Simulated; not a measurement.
Molecular dynamics of CH6BClO (part 1 of 3)

CH6BClO, computed with RHF/def2-SVP.

It belongs to a series of runs on one base structure; here: dynamics from the highest image of the converged band. Figures and captions count atoms from 1; the log counts them from 0 in places.

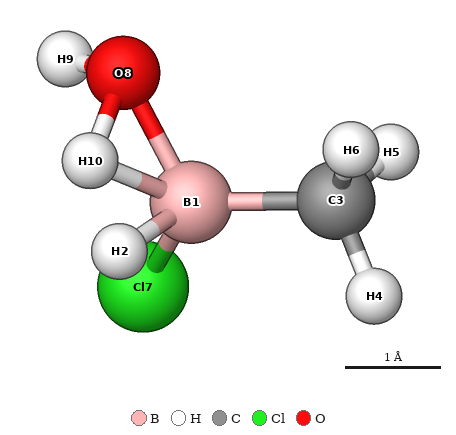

**Figure 1.** The input geometry (ball-and-stick view, seen at a tilt; atoms are numbered from 1 in the order of the input). Bond lengths as drawn: B–C 1.58 Å, B–Cl 1.83 Å, B–H 1.37 to 1.43 Å, B–O 1.54 Å, C–H 1.09 Å and H–O 0.95 to 1.23 Å.

Summary

| quantity | value |
| --- | --- |
| outcome | finished |
| mean temperature over the second half | 2220 K |
| trajectory | 200 steps, 100 fs |
| ensemble | nve |
| temperature in the input | 100.0 K |
| time step | 0.5 fs |
| potential energy (last step) | −16333.1295 eV |
| mean-field energy (last step) | −16333.1295 eV |
| largest force (length of the vector) (last step) | 3.289 eV/Å |
| hardware | 1 thread of Arm Neoverse V2, 24 GiB of memory available, shared host |
| wall time | 3.6 min |
| peak memory | 0.16 GiB |

Remarks

So short a trajectory is not equilibrated.

Input file
```yaml
crystal:
  periodic: [false, false, false]
  atoms:
    - { symbol: B, position_ang: [-0.024277, 0.312135, -0.006551] }
    - { symbol: H, position_ang: [0.008787, -0.211192, 1.263581] }
    - { symbol: C, position_ang: [1.340025, 0.024738, -0.745243] }
    - { symbol: H, position_ang: [1.479681, -1.041799, -0.930028] }
    - { symbol: H, position_ang: [1.343639, 0.534372, -1.712851] }
    - { symbol: H, position_ang: [2.193645, 0.390405, -0.170439] }
    - { symbol: Cl, position_ang: [-1.587688, -0.260919, -0.763459] }
    - { symbol: O, position_ang: [-0.168714, 1.744538, 0.54671] }
    - { symbol: H, position_ang: [-1.046895, 2.087152, 0.440454] }
    - { symbol: H, position_ang: [-0.123805, 0.796773, 1.333427] }
basis:
  gaussian: { orbitals: def2-SVP }
hamiltonian:
  xc: hf
md:
  timestep: 0.5
  n_steps: 200
  ensemble: nve
  temperature: 100.0
  initial_velocities: maxwell_boltzmann
  seed: 8188
```

Launch command:
```bash
dft run input.yaml --threads 1 --pin off --max-ram 2048MiB --backend cpu --events-out ev --progress --plain --runs-dir out
```

The program's output
```
Engine: dft, aarch64-unknown-linux-gnu
Functional definition: HF
  exchange = exact_x
  correlation = 0
971 factors; integrals over basis functions are off by at most 5.0e-4 eV
mean field evaluation 1: about -16327.8341 eV, gradient 3.4e1 eV
mean field evaluation 2: about -16327.9548 eV, gradient 3.4e1 eV
mean field evaluation 4: about -16330.7384 eV, gradient 3.7e0 eV
mean field evaluation 8: about -16330.7836 eV, gradient 1.4e-4 eV
mean field -16330.78358798 eV, -600.1452274554 hartree, gradient 1.5e-5 eV, S^2 0.000000; 0 other end points of the search recorded, 0 dependent functions left out
the calculation of the forces begins
reference -16330.78358798 eV, -600.1452274554 hartree; 21, 21 occupied and 69, 69 virtual orbitals, 971 factors
md step     0: t =     0.00 fs  T =   100.0 K  F+E_penalty+E_count = -16330.78358798 eV  E_kin = 0.103408 eV  conserved = -16330.68017998 eV  (34 SCF iters)
these checks for a lower state are left out or cut short: starts, cluster_reference, orbital_swaps, neighbouring_geometries, increment
971 factors; integrals over basis functions are off by at most 5.0e-4 eV
mean field evaluation 16: about -16330.7795 eV, gradient 4.9e-3 eV
mean field -16330.77945344 eV, -600.1450755140 hartree, gradient 4.7e-5 eV, S^2 0.000000; 0 other end points of the search recorded, 0 dependent functions left out
the calculation of the forces begins
reference -16330.77945344 eV, -600.1450755140 hartree; 21, 21 occupied and 69, 69 virtual orbitals, 971 factors
md step     1: t =     0.50 fs  T =    96.1 K  F+E_penalty+E_count = -16330.77945344 eV  E_kin = 0.099393 eV  conserved = -16330.68006057 eV  (33 SCF iters)
[... from here on the SCF iterations and repeated set-up lines of each step are left out, up to the last step ...]
md step     2: t =     1.00 fs  T =    85.8 K  F+E_penalty+E_count = -16330.76852322 eV  E_kin = 0.088687 eV  conserved = -16330.67983653 eV  (34 SCF iters)
md step     3: t =     1.50 fs  T =    72.2 K  F+E_penalty+E_count = -16330.75419402 eV  E_kin = 0.074609 eV  conserved = -16330.67958460 eV  (34 SCF iters)
md step     4: t =     2.00 fs  T =    59.0 K  F+E_penalty+E_count = -16330.74037628 eV  E_kin = 0.061006 eV  conserved = -16330.67936997 eV  (35 SCF iters)
md step     5: t =     2.50 fs  T =    49.5 K  F+E_penalty+E_count = -16330.73044055 eV  E_kin = 0.051203 eV  conserved = -16330.67923782 eV  (34 SCF iters)
md step     6: t =     3.00 fs  T =    45.7 K  F+E_penalty+E_count = -16330.72648008 eV  E_kin = 0.047270 eV  conserved = -16330.67921016 eV  (34 SCF iters)
md step     7: t =     3.50 fs  T =    48.0 K  F+E_penalty+E_count = -16330.72893643 eV  E_kin = 0.049648 eV  conserved = -16330.67928827 eV  (34 SCF iters)
md step     8: t =     4.00 fs  T =    55.2 K  F+E_penalty+E_count = -16330.73657855 eV  E_kin = 0.057126 eV  conserved = -16330.67945249 eV  (33 SCF iters)
md step     9: t =     4.50 fs  T =    65.0 K  F+E_penalty+E_count = -16330.74683733 eV  E_kin = 0.067177 eV  conserved = -16330.67966057 eV  (34 SCF iters)
md step    10: t =     5.00 fs  T =    74.1 K  F+E_penalty+E_count = -16330.75650305 eV  E_kin = 0.076654 eV  conserved = -16330.67984903 eV  (34 SCF iters)
md step    11: t =     5.50 fs  T =    80.1 K  F+E_penalty+E_count = -16330.76274610 eV  E_kin = 0.082803 eV  conserved = -16330.67994277 eV  (34 SCF iters)
md step    12: t =     6.00 fs  T =    81.6 K  F+E_penalty+E_count = -16330.76428539 eV  E_kin = 0.084406 eV  conserved = -16330.67987983 eV  (34 SCF iters)
md step    13: t =     6.50 fs  T =    79.9 K  F+E_penalty+E_count = -16330.76230661 eV  E_kin = 0.082658 eV  conserved = -16330.67964842 eV  (34 SCF iters)
md step    14: t =     7.00 fs  T =    78.6 K  F+E_penalty+E_count = -16330.76057398 eV  E_kin = 0.081257 eV  conserved = -16330.67931671 eV  (34 SCF iters)
md step    15: t =     7.50 fs  T =    82.5 K  F+E_penalty+E_count = -16330.76434105 eV  E_kin = 0.085323 eV  conserved = -16330.67901768 eV  (34 SCF iters)
md step    16: t =     8.00 fs  T =    96.2 K  F+E_penalty+E_count = -16330.77832352 eV  E_kin = 0.099442 eV  conserved = -16330.67888151 eV  (34 SCF iters)
md step    17: t =     8.50 fs  T =   121.7 K  F+E_penalty+E_count = -16330.80477080 eV  E_kin = 0.125817 eV  conserved = -16330.67895361 eV  (34 SCF iters)
md step    18: t =     9.00 fs  T =   158.3 K  F+E_penalty+E_count = -16330.84281999 eV  E_kin = 0.163647 eV  conserved = -16330.67917278 eV  (33 SCF iters)
md step    19: t =     9.50 fs  T =   203.1 K  F+E_penalty+E_count = -16330.88945014 eV  E_kin = 0.210022 eV  conserved = -16330.67942790 eV  (34 SCF iters)
md step    20: t =    10.00 fs  T =   253.0 K  F+E_penalty+E_count = -16330.94122708 eV  E_kin = 0.261594 eV  conserved = -16330.67963276 eV  (35 SCF iters)
md step    21: t =    10.50 fs  T =   305.6 K  F+E_penalty+E_count = -16330.99574194 eV  E_kin = 0.315995 eV  conserved = -16330.67974649 eV  (33 SCF iters)
md step    22: t =    11.00 fs  T =   360.4 K  F+E_penalty+E_count = -16331.05237828 eV  E_kin = 0.372645 eV  conserved = -16330.67973371 eV  (33 SCF iters)
md step    23: t =    11.50 fs  T =   419.0 K  F+E_penalty+E_count = -16331.11286370 eV  E_kin = 0.433325 eV  conserved = -16330.67953846 eV  (33 SCF iters)
md step    24: t =    12.00 fs  T =   486.1 K  F+E_penalty+E_count = -16331.18185227 eV  E_kin = 0.502694 eV  conserved = -16330.67915860 eV  (33 SCF iters)
md step    25: t =    12.50 fs  T =   568.3 K  F+E_penalty+E_count = -16331.26644298 eV  E_kin = 0.587656 eV  conserved = -16330.67878673 eV  (33 SCF iters)
md step    26: t =    13.00 fs  T =   671.2 K  F+E_penalty+E_count = -16331.37289659 eV  E_kin = 0.694123 eV  conserved = -16330.67877393 eV  (33 SCF iters)
md step    27: t =    13.50 fs  T =   795.0 K  F+E_penalty+E_count = -16331.50143815 eV  E_kin = 0.822143 eV  conserved = -16330.67929508 eV  (33 SCF iters)
md step    28: t =    14.00 fs  T =   932.1 K  F+E_penalty+E_count = -16331.64392822 eV  E_kin = 0.963832 eV  conserved = -16330.68009600 eV  (33 SCF iters)
md step    29: t =    14.50 fs  T =  1070.5 K  F+E_penalty+E_count = -16331.78774659 eV  E_kin = 1.107023 eV  conserved = -16330.68072351 eV  (33 SCF iters)
md step    30: t =    15.00 fs  T =  1200.8 K  F+E_penalty+E_count = -16331.92264774 eV  E_kin = 1.241719 eV  conserved = -16330.68092856 eV  (33 SCF iters)
md step    31: t =    15.50 fs  T =  1319.1 K  F+E_penalty+E_count = -16332.04480936 eV  E_kin = 1.364042 eV  conserved = -16330.68076747 eV  (33 SCF iters)
md step    32: t =    16.00 fs  T =  1427.2 K  F+E_penalty+E_count = -16332.15629025 eV  E_kin = 1.475846 eV  conserved = -16330.68044404 eV  (33 SCF iters)
md step    33: t =    16.50 fs  T =  1529.7 K  F+E_penalty+E_count = -16332.26199321 eV  E_kin = 1.581836 eV  conserved = -16330.68015689 eV  (33 SCF iters)
md step    34: t =    17.00 fs  T =  1630.8 K  F+E_penalty+E_count = -16332.36645162 eV  E_kin = 1.686397 eV  conserved = -16330.68005455 eV  (33 SCF iters)
md step    35: t =    17.50 fs  T =  1732.1 K  F+E_penalty+E_count = -16332.47138022 eV  E_kin = 1.791161 eV  conserved = -16330.68021946 eV  (33 SCF iters)
md step    36: t =    18.00 fs  T =  1831.4 K  F+E_penalty+E_count = -16332.57441731 eV  E_kin = 1.893807 eV  conserved = -16330.68061033 eV  (33 SCF iters)
md step    37: t =    18.50 fs  T =  1923.4 K  F+E_penalty+E_count = -16332.66992641 eV  E_kin = 1.988924 eV  conserved = -16330.68100244 eV  (33 SCF iters)
md step    38: t =    19.00 fs  T =  2003.1 K  F+E_penalty+E_count = -16332.75248547 eV  E_kin = 2.071392 eV  conserved = -16330.68109389 eV  (33 SCF iters)
md step    39: t =    19.50 fs  T =  2069.8 K  F+E_penalty+E_count = -16332.82116905 eV  E_kin = 2.140331 eV  conserved = -16330.68083804 eV  (33 SCF iters)
md step    40: t =    20.00 fs  T =  2126.7 K  F+E_penalty+E_count = -16332.87984497 eV  E_kin = 2.199216 eV  conserved = -16330.68062907 eV  (32 SCF iters)
md step    41: t =    20.50 fs  T =  2176.4 K  F+E_penalty+E_count = -16332.93138996 eV  E_kin = 2.250527 eV  conserved = -16330.68086310 eV  (33 SCF iters)
md step    42: t =    21.00 fs  T =  2215.4 K  F+E_penalty+E_count = -16332.97223095 eV  E_kin = 2.290877 eV  conserved = -16330.68135370 eV  (35 SCF iters)
md step    43: t =    21.50 fs  T =  2237.3 K  F+E_penalty+E_count = -16332.99507654 eV  E_kin = 2.313535 eV  conserved = -16330.68154187 eV  (33 SCF iters)
md step    44: t =    22.00 fs  T =  2239.5 K  F+E_penalty+E_count = -16332.99699728 eV  E_kin = 2.315844 eV  conserved = -16330.68115336 eV  (32 SCF iters)
md step    45: t =    22.50 fs  T =  2227.4 K  F+E_penalty+E_count = -16332.98371051 eV  E_kin = 2.303334 eV  conserved = -16330.68037672 eV  (33 SCF iters)
md step    46: t =    23.00 fs  T =  2212.1 K  F+E_penalty+E_count = -16332.96704294 eV  E_kin = 2.287457 eV  conserved = -16330.67958586 eV  (34 SCF iters)
md step    47: t =    23.50 fs  T =  2205.0 K  F+E_penalty+E_count = -16332.95924463 eV  E_kin = 2.280160 eV  conserved = -16330.67908477 eV  (34 SCF iters)
md step    48: t =    24.00 fs  T =  2213.6 K  F+E_penalty+E_count = -16332.96811050 eV  E_kin = 2.289085 eV  conserved = -16330.67902504 eV  (34 SCF iters)
md step    49: t =    24.50 fs  T =  2238.8 K  F+E_penalty+E_count = -16332.99447814 eV  E_kin = 2.315074 eV  conserved = -16330.67940378 eV  (34 SCF iters)
md step    50: t =    25.00 fs  T =  2274.7 K  F+E_penalty+E_count = -16333.03230931 eV  E_kin = 2.352251 eV  conserved = -16330.68005864 eV  (36 SCF iters)
md step    51: t =    25.50 fs  T =  2311.9 K  F+E_penalty+E_count = -16333.07140229 eV  E_kin = 2.390732 eV  conserved = -16330.68067065 eV  (36 SCF iters)
md step    52: t =    26.00 fs  T =  2341.8 K  F+E_penalty+E_count = -16333.10248745 eV  E_kin = 2.421622 eV  conserved = -16330.68086543 eV  (35 SCF iters)
md step    53: t =    26.50 fs  T =  2361.9 K  F+E_penalty+E_count = -16333.12285332 eV  E_kin = 2.442362 eV  conserved = -16330.68049126 eV  (34 SCF iters)
md step    54: t =    27.00 fs  T =  2377.4 K  F+E_penalty+E_count = -16333.13826763 eV  E_kin = 2.458384 eV  conserved = -16330.67988409 eV  (36 SCF iters)
md step    55: t =    27.50 fs  T =  2396.4 K  F+E_penalty+E_count = -16333.15772256 eV  E_kin = 2.478064 eV  conserved = -16330.67965851 eV  (36 SCF iters)
md step    56: t =    28.00 fs  T =  2421.9 K  F+E_penalty+E_count = -16333.18448789 eV  E_kin = 2.504440 eV  conserved = -16330.68004800 eV  (36 SCF iters)
md step    57: t =    28.50 fs  T =  2448.6 K  F+E_penalty+E_count = -16333.21269022 eV  E_kin = 2.532010 eV  conserved = -16330.68068053 eV  (35 SCF iters)
md step    58: t =    29.00 fs  T =  2467.4 K  F+E_penalty+E_count = -16333.23255407 eV  E_kin = 2.551476 eV  conserved = -16330.68107785 eV  (37 SCF iters)
md step    59: t =    29.50 fs  T =  2472.2 K  F+E_penalty+E_count = -16333.23755412 eV  E_kin = 2.556474 eV  conserved = -16330.68107988 eV  (37 SCF iters)
md step    60: t =    30.00 fs  T =  2462.5 K  F+E_penalty+E_count = -16333.22718234 eV  E_kin = 2.546384 eV  conserved = -16330.68079784 eV  (37 SCF iters)
md step    61: t =    30.50 fs  T =  2441.8 K  F+E_penalty+E_count = -16333.20547507 eV  E_kin = 2.525053 eV  conserved = -16330.68042187 eV  (33 SCF iters)
md step    62: t =    31.00 fs  T =  2415.6 K  F+E_penalty+E_count = -16333.17805573 eV  E_kin = 2.497937 eV  conserved = -16330.68011874 eV  (37 SCF iters)
md step    63: t =    31.50 fs  T =  2388.1 K  F+E_penalty+E_count = -16333.14943858 eV  E_kin = 2.469441 eV  conserved = -16330.67999797 eV  (36 SCF iters)
md step    64: t =    32.00 fs  T =  2360.8 K  F+E_penalty+E_count = -16333.12132516 eV  E_kin = 2.441252 eV  conserved = -16330.68007341 eV  (38 SCF iters)
md step    65: t =    32.50 fs  T =  2332.8 K  F+E_penalty+E_count = -16333.09252449 eV  E_kin = 2.412307 eV  conserved = -16330.68021714 eV  (36 SCF iters)
md step    66: t =    33.00 fs  T =  2302.4 K  F+E_penalty+E_count = -16333.06105337 eV  E_kin = 2.380871 eV  conserved = -16330.68018206 eV  (37 SCF iters)
md step    67: t =    33.50 fs  T =  2270.7 K  F+E_penalty+E_count = -16333.02787934 eV  E_kin = 2.348102 eV  conserved = -16330.67977741 eV  (38 SCF iters)
md step    68: t =    34.00 fs  T =  2243.9 K  F+E_penalty+E_count = -16332.99948757 eV  E_kin = 2.320330 eV  conserved = -16330.67915758 eV  (37 SCF iters)
md step    69: t =    34.50 fs  T =  2230.3 K  F+E_penalty+E_count = -16332.98521251 eV  E_kin = 2.306358 eV  conserved = -16330.67885480 eV  (37 SCF iters)
md step    70: t =    35.00 fs  T =  2234.0 K  F+E_penalty+E_count = -16332.98940548 eV  E_kin = 2.310155 eV  conserved = -16330.67925002 eV  (38 SCF iters)
md step    71: t =    35.50 fs  T =  2249.4 K  F+E_penalty+E_count = -16333.00608142 eV  E_kin = 2.326015 eV  conserved = -16330.68006642 eV  (38 SCF iters)
md step    72: t =    36.00 fs  T =  2265.1 K  F+E_penalty+E_count = -16333.02291285 eV  E_kin = 2.342246 eV  conserved = -16330.68066636 eV  (37 SCF iters)
md step    73: t =    36.50 fs  T =  2272.4 K  F+E_penalty+E_count = -16333.03053438 eV  E_kin = 2.349836 eV  conserved = -16330.68069834 eV  (38 SCF iters)
md step    74: t =    37.00 fs  T =  2270.4 K  F+E_penalty+E_count = -16333.02803854 eV  E_kin = 2.347768 eV  conserved = -16330.68027042 eV  (37 SCF iters)
md step    75: t =    37.50 fs  T =  2264.8 K  F+E_penalty+E_count = -16333.02165837 eV  E_kin = 2.341941 eV  conserved = -16330.67971700 eV  (37 SCF iters)
md step    76: t =    38.00 fs  T =  2263.2 K  F+E_penalty+E_count = -16333.01972925 eV  E_kin = 2.340365 eV  conserved = -16330.67936376 eV  (37 SCF iters)
md step    77: t =    38.50 fs  T =  2270.8 K  F+E_penalty+E_count = -16333.02757205 eV  E_kin = 2.348160 eV  conserved = -16330.67941205 eV  (38 SCF iters)
md step    78: t =    39.00 fs  T =  2286.5 K  F+E_penalty+E_count = -16333.04431552 eV  E_kin = 2.364434 eV  conserved = -16330.67988130 eV  (34 SCF iters)
md step    79: t =    39.50 fs  T =  2303.6 K  F+E_penalty+E_count = -16333.06265256 eV  E_kin = 2.382071 eV  conserved = -16330.68058190 eV  (34 SCF iters)
md step    80: t =    40.00 fs  T =  2312.0 K  F+E_penalty+E_count = -16333.07189800 eV  E_kin = 2.390747 eV  conserved = -16330.68115132 eV  (34 SCF iters)
md step    81: t =    40.50 fs  T =  2303.9 K  F+E_penalty+E_count = -16333.06362214 eV  E_kin = 2.382406 eV  conserved = -16330.68121567 eV  (34 SCF iters)
md step    82: t =    41.00 fs  T =  2278.8 K  F+E_penalty+E_count = -16333.03719668 eV  E_kin = 2.356509 eV  conserved = -16330.68068801 eV  (34 SCF iters)
md step    83: t =    41.50 fs  T =  2244.3 K  F+E_penalty+E_count = -16333.00077308 eV  E_kin = 2.320791 eV  conserved = -16330.67998253 eV  (35 SCF iters)
md step    84: t =    42.00 fs  T =  2209.9 K  F+E_penalty+E_count = -16332.96497622 eV  E_kin = 2.285257 eV  conserved = -16330.67971902 eV  (34 SCF iters)
md step    85: t =    42.50 fs  T =  2179.6 K  F+E_penalty+E_count = -16332.93395613 eV  E_kin = 2.253910 eV  conserved = -16330.68004619 eV  (34 SCF iters)
md step    86: t =    43.00 fs  T =  2149.5 K  F+E_penalty+E_count = -16332.90321603 eV  E_kin = 2.222717 eV  conserved = -16330.68049925 eV  (34 SCF iters)
```
